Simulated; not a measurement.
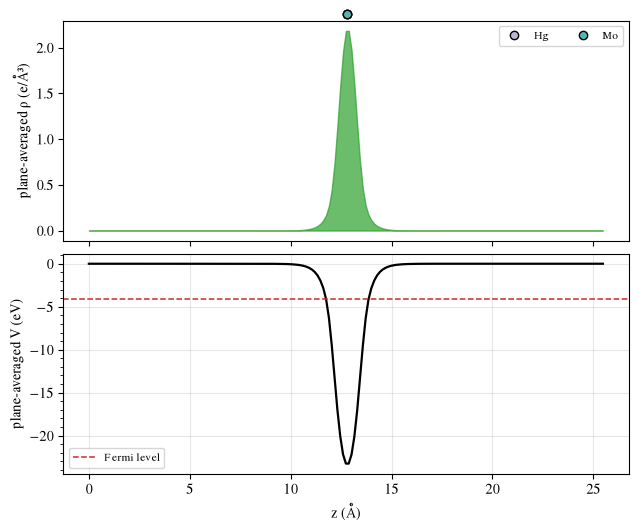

Hg2Mo. Plane average of the electrostatic potential energy of an electron and of the valence pseudo-density across the slab. Circles mark the heights of the atoms.

A structure generated by program, which may or may not match a known phase; spin-polarised.

Level of theory: DFT PBE, scalar-relativistic, plane waves, PAW.

Core electrons are frozen (PAW), and the valence fields are smoothed inside the atomic spheres.

```
CELL_PARAMETERS angstrom
5.00563 0.00000 0.00000
-2.50281 4.33500 0.00000
0.00000 0.00000 25.61044
ATOMIC_POSITIONS crystal
Hg 0.33333 0.66667 0.28703
Hg 0.66667 0.33333 0.28703
Mo 0.00000 0.00000 0.28682
```

**Read off the work function of this surface.**

The potential is flat in the vacuum, 4.06 eV above the Fermi level; this is the work function, the same on both faces.

**What are the slab's thickness and the vacuum gap?**

The outermost nuclei are 0.0 Å apart, in 1 atomic plane; the rest of the cell's height, 25.6 Å, is vacuum.

Time and hardware: the PBE cell relaxation behind this (3 atoms in its input) took 10 min (wall time) on one thread of Intel Xeon at 2.7 GHz, with a peak memory of 1 GiB. The host was shared, so the time is rough. The program was a development build.
